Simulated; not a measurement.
# Molecular dynamics of CH$_{6}$O$_{2}$SSi (part 1 of 3)

System: CH$_{6}$O$_{2}$SSi.
Method: RKS B3LYP-D4/6-31G*.

It belongs to a series of runs on one base structure; here: dynamics from the highest image of the converged band. Figures and captions count atoms from 1; the log counts them from 0 in places.

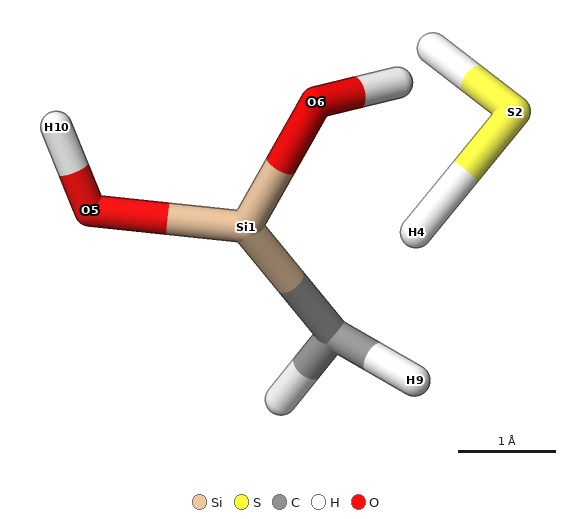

**Figure 1.** The input geometry (stick view, seen at a tilt; atoms are numbered from 1 in the order of the input).

## Key numbers

| quantity | value |
| --- | --- |
| outcome | finished |
| mean temperature over the second half | 828 K |
| trajectory | 200 steps, 100 fs |
| ensemble | nve |
| temperature in the input | 300.0 K |
| time step | 0.5 fs |
| potential energy (last step) | −23943.0965 eV |
| mean-field energy (last step) | −23942.7263 eV |
| largest force (length of the vector) (last step) | 2.063 eV/Å |
| hardware | 2 threads of Intel Xeon (Sapphire Rapids), 16 GiB of memory available, shared host |
| wall time | 8 min (CPU time 15 min) |
| peak memory | 0.22 GiB |

So short a trajectory is not equilibrated.

## The input
```yaml
crystal:
  periodic: [false, false, false]
  atoms:
    - { symbol: Si, position_ang: [-0.99826, -0.42042, -0.069191] }
    - { symbol: S, position_ang: [2.16463, 0.743689, 0.995965] }
    - { symbol: C, position_ang: [0.418217, -0.830947, -1.010781] }
    - { symbol: H, position_ang: [1.341404, 0.05163, -0.233626] }
    - { symbol: O, position_ang: [-2.364797, 0.221663, -0.687252] }
    - { symbol: O, position_ang: [-0.853093, -0.142901, 1.519833] }
    - { symbol: H, position_ang: [1.789609, 1.990389, 0.630285] }
    - { symbol: H, position_ang: [0.365763, -0.723597, -2.093942] }
    - { symbol: H, position_ang: [0.927768, -1.746501, -0.70547] }
    - { symbol: H, position_ang: [-2.891323, 0.777015, -0.089912] }
    - { symbol: H, position_ang: [0.099981, 0.079882, 1.744091] }
basis:
  gaussian: { orbitals: "6-31G*" }
hamiltonian:
  xc: b3lyp
  dispersion: d4
md:
  timestep: 0.5
  n_steps: 200
  ensemble: nve
  temperature: 300.0
  initial_velocities: maxwell_boltzmann
  seed: 6464
```

Run as:
```bash
dft run input.yaml --threads 2 --pin off --max-ram 3072MiB --backend cpu --events-out ev --progress --plain --runs-dir out
```

## Output
```
Engine: dft, x86_64-unknown-linux-gnu
Functional definition: B3LYP
  parameter a0 = 0.2
  parameter ax = 0.72
  parameter ac = 0.81
  exchange = (1 - a0 - ax)*slater_x + ax*b88_x + a0*exact_x
  correlation = (1 - ac)*vwn_rpa_c + ac*lyp_c
984 factors; integrals over basis functions are off by at most 4.6e-4 eV
mean field evaluation 1: about -23930.1721 eV, gradient 7.8e1 eV
mean field evaluation 2: about -23916.5890 eV, gradient 1.1e2 eV
mean field evaluation 4: about -23941.8911 eV, gradient 3.1e0 eV
mean field evaluation 8: about -23941.9233 eV, gradient 1.8e-1 eV
mean field evaluation 16: about -23941.9234 eV, gradient 3.2e-5 eV
mean field -23941.92335115 eV, -879.8494547363 hartree, gradient 3.2e-5 eV, S^2 0.000000; 0 other end points of the search recorded, 0 dependent functions left out
the calculation of the forces begins
reference -23941.92360187 eV, -879.8494639501 hartree; 29, 29 occupied and 66, 66 virtual orbitals, 984 factors
md step     0: t =     0.00 fs  T =   300.0 K  F+E_penalty+E_count = -23942.35100191 eV  E_kin = 0.349002 eV  conserved = -23942.00199991 eV  (28 SCF iters)
these checks for a lower state are left out or cut short: starts, cluster_reference, orbital_swaps, neighbouring_geometries, increment
984 factors; integrals over basis functions are off by at most 4.6e-4 eV
mean field -23941.91469558 eV, -879.8491366501 hartree, gradient 9.4e-6 eV, S^2 0.000000; 0 other end points of the search recorded, 0 dependent functions left out
the calculation of the forces begins
reference -23941.91494606 eV, -879.8491458550 hartree; 29, 29 occupied and 66, 66 virtual orbitals, 984 factors
md step     1: t =     0.50 fs  T =   292.6 K  F+E_penalty+E_count = -23942.34216695 eV  E_kin = 0.340409 eV  conserved = -23942.00175784 eV  (31 SCF iters, 3 dispersion substeps)
[... from here on the SCF iterations and repeated set-up lines of each step are left out, up to the last step ...]
md step     2: t =     1.00 fs  T =   272.6 K  F+E_penalty+E_count = -23942.31847911 eV  E_kin = 0.317161 eV  conserved = -23942.00131793 eV  (31 SCF iters, 3 dispersion substeps)
md step     3: t =     1.50 fs  T =   245.6 K  F+E_penalty+E_count = -23942.28657471 eV  E_kin = 0.285740 eV  conserved = -23942.00083456 eV  (31 SCF iters, 3 dispersion substeps)
md step     4: t =     2.00 fs  T =   217.9 K  F+E_penalty+E_count = -23942.25393592 eV  E_kin = 0.253502 eV  conserved = -23942.00043364 eV  (32 SCF iters, 3 dispersion substeps)
md step     5: t =     2.50 fs  T =   194.8 K  F+E_penalty+E_count = -23942.22686731 eV  E_kin = 0.226674 eV  conserved = -23942.00019300 eV  (31 SCF iters, 3 dispersion substeps)
md step     6: t =     3.00 fs  T =   179.7 K  F+E_penalty+E_count = -23942.20920441 eV  E_kin = 0.209063 eV  conserved = -23942.00014178 eV  (25 SCF iters, 3 dispersion substeps)
md step     7: t =     3.50 fs  T =   173.2 K  F+E_penalty+E_count = -23942.20179354 eV  E_kin = 0.201522 eV  conserved = -23942.00027203 eV  (25 SCF iters, 3 dispersion substeps)
md step     8: t =     4.00 fs  T =   173.7 K  F+E_penalty+E_count = -23942.20259888 eV  E_kin = 0.202049 eV  conserved = -23942.00054968 eV  (31 SCF iters, 3 dispersion substeps)
md step     9: t =     4.50 fs  T =   177.4 K  F+E_penalty+E_count = -23942.20727673 eV  E_kin = 0.206361 eV  conserved = -23942.00091599 eV  (31 SCF iters, 3 dispersion substeps)
md step    10: t =     5.00 fs  T =   179.6 K  F+E_penalty+E_count = -23942.21016896 eV  E_kin = 0.208887 eV  conserved = -23942.00128207 eV  (31 SCF iters, 3 dispersion substeps)
md step    11: t =     5.50 fs  T =   175.6 K  F+E_penalty+E_count = -23942.20577195 eV  E_kin = 0.204246 eV  conserved = -23942.00152592 eV  (31 SCF iters, 3 dispersion substeps)
md step    12: t =     6.00 fs  T =   162.6 K  F+E_penalty+E_count = -23942.19066515 eV  E_kin = 0.189148 eV  conserved = -23942.00151746 eV  (31 SCF iters, 3 dispersion substeps)
md step    13: t =     6.50 fs  T =   141.2 K  F+E_penalty+E_count = -23942.16547478 eV  E_kin = 0.164295 eV  conserved = -23942.00117985 eV  (31 SCF iters, 3 dispersion substeps)
md step    14: t =     7.00 fs  T =   116.3 K  F+E_penalty+E_count = -23942.13587928 eV  E_kin = 0.135298 eV  conserved = -23942.00058079 eV  (31 SCF iters, 3 dispersion substeps)
md step    15: t =     7.50 fs  T =    95.8 K  F+E_penalty+E_count = -23942.11140336 eV  E_kin = 0.111442 eV  conserved = -23941.99996153 eV  (31 SCF iters, 3 dispersion substeps)
md step    16: t =     8.00 fs  T =    87.7 K  F+E_penalty+E_count = -23942.10165963 eV  E_kin = 0.102023 eV  conserved = -23941.99963687 eV  (25 SCF iters, 3 dispersion substeps)
md step    17: t =     8.50 fs  T =    96.1 K  F+E_penalty+E_count = -23942.11162319 eV  E_kin = 0.111834 eV  conserved = -23941.99978920 eV  (25 SCF iters, 3 dispersion substeps)
md step    18: t =     9.00 fs  T =   119.1 K  F+E_penalty+E_count = -23942.13893592 eV  E_kin = 0.138606 eV  conserved = -23942.00032957 eV  (29 SCF iters, 3 dispersion substeps)
md step    19: t =     9.50 fs  T =   149.8 K  F+E_penalty+E_count = -23942.17520838 eV  E_kin = 0.174241 eV  conserved = -23942.00096704 eV  (31 SCF iters, 3 dispersion substeps)
md step    20: t =    10.00 fs  T =   179.6 K  F+E_penalty+E_count = -23942.21034139 eV  E_kin = 0.208926 eV  conserved = -23942.00141494 eV  (31 SCF iters, 3 dispersion substeps)
md step    21: t =    10.50 fs  T =   202.3 K  F+E_penalty+E_count = -23942.23689502 eV  E_kin = 0.235349 eV  conserved = -23942.00154651 eV  (31 SCF iters, 3 dispersion substeps)
md step    22: t =    11.00 fs  T =   215.6 K  F+E_penalty+E_count = -23942.25218889 eV  E_kin = 0.250785 eV  conserved = -23942.00140348 eV  (31 SCF iters, 3 dispersion substeps)
md step    23: t =    11.50 fs  T =   220.7 K  F+E_penalty+E_count = -23942.25790566 eV  E_kin = 0.256796 eV  conserved = -23942.00110950 eV  (31 SCF iters, 3 dispersion substeps)
md step    24: t =    12.00 fs  T =   221.4 K  F+E_penalty+E_count = -23942.25838108 eV  E_kin = 0.257593 eV  conserved = -23942.00078818 eV  (31 SCF iters, 3 dispersion substeps)
md step    25: t =    12.50 fs  T =   222.0 K  F+E_penalty+E_count = -23942.25875636 eV  E_kin = 0.258233 eV  conserved = -23942.00052375 eV  (31 SCF iters, 3 dispersion substeps)
md step    26: t =    13.00 fs  T =   226.2 K  F+E_penalty+E_count = -23942.26351245 eV  E_kin = 0.263142 eV  conserved = -23942.00037024 eV  (31 SCF iters, 3 dispersion substeps)
md step    27: t =    13.50 fs  T =   236.4 K  F+E_penalty+E_count = -23942.27541820 eV  E_kin = 0.275058 eV  conserved = -23942.00036066 eV  (31 SCF iters, 3 dispersion substeps)
md step    28: t =    14.00 fs  T =   253.0 K  F+E_penalty+E_count = -23942.29488473 eV  E_kin = 0.294366 eV  conserved = -23942.00051840 eV  (31 SCF iters, 3 dispersion substeps)
md step    29: t =    14.50 fs  T =   274.0 K  F+E_penalty+E_count = -23942.31966274 eV  E_kin = 0.318813 eV  conserved = -23942.00084951 eV  (31 SCF iters, 3 dispersion substeps)
md step    30: t =    15.00 fs  T =   295.3 K  F+E_penalty+E_count = -23942.34488321 eV  E_kin = 0.343555 eV  conserved = -23942.00132791 eV  (32 SCF iters, 3 dispersion substeps)
md step    31: t =    15.50 fs  T =   310.9 K  F+E_penalty+E_count = -23942.36359017 eV  E_kin = 0.361714 eV  conserved = -23942.00187627 eV  (32 SCF iters, 3 dispersion substeps)
md step    32: t =    16.00 fs  T =   314.4 K  F+E_penalty+E_count = -23942.36804786 eV  E_kin = 0.365699 eV  conserved = -23942.00234891 eV  (32 SCF iters, 3 dispersion substeps)
md step    33: t =    16.50 fs  T =   300.4 K  F+E_penalty+E_count = -23942.35203274 eV  E_kin = 0.349489 eV  conserved = -23942.00254343 eV  (32 SCF iters, 3 dispersion substeps)
md step    34: t =    17.00 fs  T =   267.9 K  F+E_penalty+E_count = -23942.31386957 eV  E_kin = 0.311602 eV  conserved = -23942.00226805 eV  (32 SCF iters, 3 dispersion substeps)
md step    35: t =    17.50 fs  T =   221.5 K  F+E_penalty+E_count = -23942.25913658 eV  E_kin = 0.257665 eV  conserved = -23942.00147111 eV  (31 SCF iters, 3 dispersion substeps)
md step    36: t =    18.00 fs  T =   172.6 K  F+E_penalty+E_count = -23942.20112227 eV  E_kin = 0.200753 eV  conserved = -23942.00036895 eV  (32 SCF iters, 3 dispersion substeps)
md step    37: t =    18.50 fs  T =   135.7 K  F+E_penalty+E_count = -23942.15729056 eV  E_kin = 0.157860 eV  conserved = -23941.99943059 eV  (30 SCF iters, 3 dispersion substeps)
md step    38: t =    19.00 fs  T =   123.0 K  F+E_penalty+E_count = -23942.14217588 eV  E_kin = 0.143042 eV  conserved = -23941.99913375 eV  (27 SCF iters, 3 dispersion substeps)
md step    39: t =    19.50 fs  T =   138.1 K  F+E_penalty+E_count = -23942.16034098 eV  E_kin = 0.160707 eV  conserved = -23941.99963445 eV  (26 SCF iters, 3 dispersion substeps)
md step    40: t =    20.00 fs  T =   174.9 K  F+E_penalty+E_count = -23942.20407905 eV  E_kin = 0.203421 eV  conserved = -23942.00065762 eV  (32 SCF iters, 3 dispersion substeps)
md step    41: t =    20.50 fs  T =   219.8 K  F+E_penalty+E_count = -23942.25741382 eV  E_kin = 0.255702 eV  conserved = -23942.00171220 eV  (31 SCF iters, 3 dispersion substeps)
md step    42: t =    21.00 fs  T =   258.7 K  F+E_penalty+E_count = -23942.30340261 eV  E_kin = 0.300998 eV  conserved = -23942.00240462 eV  (32 SCF iters, 3 dispersion substeps)
md step    43: t =    21.50 fs  T =   281.6 K  F+E_penalty+E_count = -23942.33022248 eV  E_kin = 0.327627 eV  conserved = -23942.00259563 eV  (32 SCF iters, 3 dispersion substeps)
md step    44: t =    22.00 fs  T =   284.7 K  F+E_penalty+E_count = -23942.33361081 eV  E_kin = 0.331252 eV  conserved = -23942.00235872 eV  (31 SCF iters, 3 dispersion substeps)
md step    45: t =    22.50 fs  T =   270.1 K  F+E_penalty+E_count = -23942.31604311 eV  E_kin = 0.314178 eV  conserved = -23942.00186549 eV  (32 SCF iters, 3 dispersion substeps)
md step    46: t =    23.00 fs  T =   243.3 K  F+E_penalty+E_count = -23942.28427659 eV  E_kin = 0.282987 eV  conserved = -23942.00128985 eV  (32 SCF iters, 3 dispersion substeps)
md step    47: t =    23.50 fs  T =   211.4 K  F+E_penalty+E_count = -23942.24669085 eV  E_kin = 0.245926 eV  conserved = -23942.00076479 eV  (32 SCF iters, 3 dispersion substeps)
md step    48: t =    24.00 fs  T =   181.2 K  F+E_penalty+E_count = -23942.21115138 eV  E_kin = 0.210778 eV  conserved = -23942.00037289 eV  (32 SCF iters, 3 dispersion substeps)
md step    49: t =    24.50 fs  T =   157.7 K  F+E_penalty+E_count = -23942.18359747 eV  E_kin = 0.183444 eV  conserved = -23942.00015381 eV  (31 SCF iters, 3 dispersion substeps)
md step    50: t =    25.00 fs  T =   143.7 K  F+E_penalty+E_count = -23942.16731440 eV  E_kin = 0.167202 eV  conserved = -23942.00011244 eV  (32 SCF iters, 3 dispersion substeps)
md step    51: t =    25.50 fs  T =   139.8 K  F+E_penalty+E_count = -23942.16280493 eV  E_kin = 0.162579 eV  conserved = -23942.00022619 eV  (27 SCF iters, 3 dispersion substeps)
md step    52: t =    26.00 fs  T =   144.2 K  F+E_penalty+E_count = -23942.16816198 eV  E_kin = 0.167714 eV  conserved = -23942.00044836 eV  (26 SCF iters, 3 dispersion substeps)
md step    53: t =    26.50 fs  T =   154.0 K  F+E_penalty+E_count = -23942.17984394 eV  E_kin = 0.179131 eV  conserved = -23942.00071326 eV  (31 SCF iters, 3 dispersion substeps)
md step    54: t =    27.00 fs  T =   165.7 K  F+E_penalty+E_count = -23942.19375518 eV  E_kin = 0.192816 eV  conserved = -23942.00093951 eV  (32 SCF iters, 3 dispersion substeps)
md step    55: t =    27.50 fs  T =   176.6 K  F+E_penalty+E_count = -23942.20652700 eV  E_kin = 0.205481 eV  conserved = -23942.00104568 eV  (31 SCF iters, 3 dispersion substeps)
md step    56: t =    28.00 fs  T =   185.5 K  F+E_penalty+E_count = -23942.21674989 eV  E_kin = 0.215769 eV  conserved = -23942.00098084 eV  (32 SCF iters, 3 dispersion substeps)
md step    57: t =    28.50 fs  T =   193.4 K  F+E_penalty+E_count = -23942.22569777 eV  E_kin = 0.224936 eV  conserved = -23942.00076159 eV  (30 SCF iters, 3 dispersion substeps)
md step    58: t =    29.00 fs  T =   203.3 K  F+E_penalty+E_count = -23942.23699959 eV  E_kin = 0.236509 eV  conserved = -23942.00049043 eV  (31 SCF iters, 3 dispersion substeps)
md step    59: t =    29.50 fs  T =   218.9 K  F+E_penalty+E_count = -23942.25502792 eV  E_kin = 0.254706 eV  conserved = -23942.00032229 eV  (31 SCF iters, 3 dispersion substeps)
md step    60: t =    30.00 fs  T =   242.6 K  F+E_penalty+E_count = -23942.28255282 eV  E_kin = 0.282178 eV  conserved = -23942.00037522 eV  (31 SCF iters, 3 dispersion substeps)
md step    61: t =    30.50 fs  T =   273.6 K  F+E_penalty+E_count = -23942.31895968 eV  E_kin = 0.318308 eV  conserved = -23942.00065204 eV  (32 SCF iters, 3 dispersion substeps)
md step    62: t =    31.00 fs  T =   308.7 K  F+E_penalty+E_count = -23942.36016983 eV  E_kin = 0.359123 eV  conserved = -23942.00104730 eV  (31 SCF iters, 3 dispersion substeps)
md step    63: t =    31.50 fs  T =   342.8 K  F+E_penalty+E_count = -23942.40020114 eV  E_kin = 0.398767 eV  conserved = -23942.00143458 eV  (32 SCF iters, 3 dispersion substeps)
md step    64: t =    32.00 fs  T =   370.8 K  F+E_penalty+E_count = -23942.43312979 eV  E_kin = 0.431381 eV  conserved = -23942.00174845 eV  (32 SCF iters, 3 dispersion substeps)
md step    65: t =    32.50 fs  T =   388.7 K  F+E_penalty+E_count = -23942.45422543 eV  E_kin = 0.452231 eV  conserved = -23942.00199459 eV  (31 SCF iters, 3 dispersion substeps)
md step    66: t =    33.00 fs  T =   393.6 K  F+E_penalty+E_count = -23942.46006961 eV  E_kin = 0.457883 eV  conserved = -23942.00218621 eV  (32 SCF iters, 3 dispersion substeps)
md step    67: t =    33.50 fs  T =   383.6 K  F+E_penalty+E_count = -23942.44848358 eV  E_kin = 0.446204 eV  conserved = -23942.00227968 eV  (32 SCF iters, 3 dispersion substeps)
md step    68: t =    34.00 fs  T =   358.5 K  F+E_penalty+E_count = -23942.41920821 eV  E_kin = 0.417053 eV  conserved = -23942.00215531 eV  (33 SCF iters, 3 dispersion substeps)
md step    69: t =    34.50 fs  T =   321.4 K  F+E_penalty+E_count = -23942.37556289 eV  E_kin = 0.373878 eV  conserved = -23942.00168467 eV  (32 SCF iters, 3 dispersion substeps)
md step    70: t =    35.00 fs  T =   279.5 K  F+E_penalty+E_count = -23942.32607289 eV  E_kin = 0.325201 eV  conserved = -23942.00087155 eV  (32 SCF iters, 3 dispersion substeps)
md step    71: t =    35.50 fs  T =   244.2 K  F+E_penalty+E_count = -23942.28403225 eV  E_kin = 0.284056 eV  conserved = -23941.99997672 eV  (32 SCF iters, 3 dispersion substeps)
md step    72: t =    36.00 fs  T =   226.9 K  F+E_penalty+E_count = -23942.26336853 eV  E_kin = 0.263914 eV  conserved = -23941.99945473 eV  (33 SCF iters, 3 dispersion substeps)
md step    73: t =    36.50 fs  T =   234.0 K  F+E_penalty+E_count = -23942.27191945 eV  E_kin = 0.272270 eV  conserved = -23941.99964948 eV  (33 SCF iters, 3 dispersion substeps)
md step    74: t =    37.00 fs  T =   263.1 K  F+E_penalty+E_count = -23942.30651394 eV  E_kin = 0.306017 eV  conserved = -23942.00049649 eV  (32 SCF iters, 3 dispersion substeps)
md step    75: t =    37.50 fs  T =   302.9 K  F+E_penalty+E_count = -23942.35398985 eV  E_kin = 0.352431 eV  conserved = -23942.00155871 eV  (31 SCF iters, 3 dispersion substeps)
md step    76: t =    38.00 fs  T =   339.8 K  F+E_penalty+E_count = -23942.39765958 eV  E_kin = 0.395313 eV  conserved = -23942.00234678 eV  (29 SCF iters, 3 dispersion substeps)
md step    77: t =    38.50 fs  T =   362.9 K  F+E_penalty+E_count = -23942.42472693 eV  E_kin = 0.422139 eV  conserved = -23942.00258828 eV  (32 SCF iters, 3 dispersion substeps)
md step    78: t =    39.00 fs  T =   368.2 K  F+E_penalty+E_count = -23942.43065287 eV  E_kin = 0.428375 eV  conserved = -23942.00227809 eV  (33 SCF iters, 3 dispersion substeps)
md step    79: t =    39.50 fs  T =   359.2 K  F+E_penalty+E_count = -23942.41945209 eV  E_kin = 0.417846 eV  conserved = -23942.00160653 eV  (32 SCF iters, 3 dispersion substeps)
md step    80: t =    40.00 fs  T =   343.8 K  F+E_penalty+E_count = -23942.40087110 eV  E_kin = 0.400007 eV  conserved = -23942.00086454 eV  (32 SCF iters, 3 dispersion substeps)
md step    81: t =    40.50 fs  T =   331.5 K  F+E_penalty+E_count = -23942.38593267 eV  E_kin = 0.385597 eV  conserved = -23942.00033568 eV  (32 SCF iters, 3 dispersion substeps)
md step    82: t =    41.00 fs  T =   328.7 K  F+E_penalty+E_count = -23942.38256028 eV  E_kin = 0.382380 eV  conserved = -23942.00018058 eV  (32 SCF iters, 3 dispersion substeps)
md step    83: t =    41.50 fs  T =   337.6 K  F+E_penalty+E_count = -23942.39306130 eV  E_kin = 0.392690 eV  conserved = -23942.00037165 eV  (31 SCF iters, 3 dispersion substeps)
md step    84: t =    42.00 fs  T =   355.6 K  F+E_penalty+E_count = -23942.41444964 eV  E_kin = 0.413716 eV  conserved = -23942.00073369 eV  (31 SCF iters, 3 dispersion substeps)
md step    85: t =    42.50 fs  T =   378.2 K  F+E_penalty+E_count = -23942.44101917 eV  E_kin = 0.439956 eV  conserved = -23942.00106317 eV  (31 SCF iters, 3 dispersion substeps)
md step    86: t =    43.00 fs  T =   400.7 K  F+E_penalty+E_count = -23942.46743951 eV  E_kin = 0.466208 eV  conserved = -23942.00123101 eV  (32 SCF iters, 3 dispersion substeps)
md step    87: t =    43.50 fs  T =   420.9 K  F+E_penalty+E_count = -23942.49081074 eV  E_kin = 0.489596 eV  conserved = -23942.00121465 eV  (32 SCF iters, 3 dispersion substeps)
md step    88: t =    44.00 fs  T =   438.4 K  F+E_penalty+E_count = -23942.51111691 eV  E_kin = 0.510044 eV  conserved = -23942.00107328 eV  (32 SCF iters, 3 dispersion substeps)
md step    89: t =    44.50 fs  T =   455.1 K  F+E_penalty+E_count = -23942.53039086 eV  E_kin = 0.529485 eV  conserved = -23942.00090551 eV  (32 SCF iters, 3 dispersion substeps)
md step    90: t =    45.00 fs  T =   473.1 K  F+E_penalty+E_count = -23942.55121036 eV  E_kin = 0.550391 eV  conserved = -23942.00081927 eV  (31 SCF iters, 3 dispersion substeps)
md step    91: t =    45.50 fs  T =   493.5 K  F+E_penalty+E_count = -23942.57504546 eV  E_kin = 0.574140 eV  conserved = -23942.00090569 eV  (31 SCF iters, 3 dispersion substeps)
md step    92: t =    46.00 fs  T =   515.5 K  F+E_penalty+E_count = -23942.60087886 eV  E_kin = 0.599668 eV  conserved = -23942.00121123 eV  (32 SCF iters, 3 dispersion substeps)
md step    93: t =    46.50 fs  T =   535.4 K  F+E_penalty+E_count = -23942.62456135 eV  E_kin = 0.622863 eV  conserved = -23942.00169868 eV  (31 SCF iters, 3 dispersion substeps)
md step    94: t =    47.00 fs  T =   547.8 K  F+E_penalty+E_count = -23942.63949712 eV  E_kin = 0.637289 eV  conserved = -23942.00220810 eV  (31 SCF iters, 3 dispersion substeps)
md step    95: t =    47.50 fs  T =   547.3 K  F+E_penalty+E_count = -23942.63916243 eV  E_kin = 0.636697 eV  conserved = -23942.00246516 eV  (30 SCF iters, 3 dispersion substeps)
md step    96: t =    48.00 fs  T =   532.1 K  F+E_penalty+E_count = -23942.62118199 eV  E_kin = 0.618980 eV  conserved = -23942.00220171 eV  (31 SCF iters, 3 dispersion substeps)
md step    97: t =    48.50 fs  T =   506.9 K  F+E_penalty+E_count = -23942.59105291 eV  E_kin = 0.589664 eV  conserved = -23942.00138852 eV  (31 SCF iters, 3 dispersion substeps)
md step    98: t =    49.00 fs  T =   482.9 K  F+E_penalty+E_count = -23942.56217142 eV  E_kin = 0.561775 eV  conserved = -23942.00039667 eV  (32 SCF iters, 3 dispersion substeps)
```
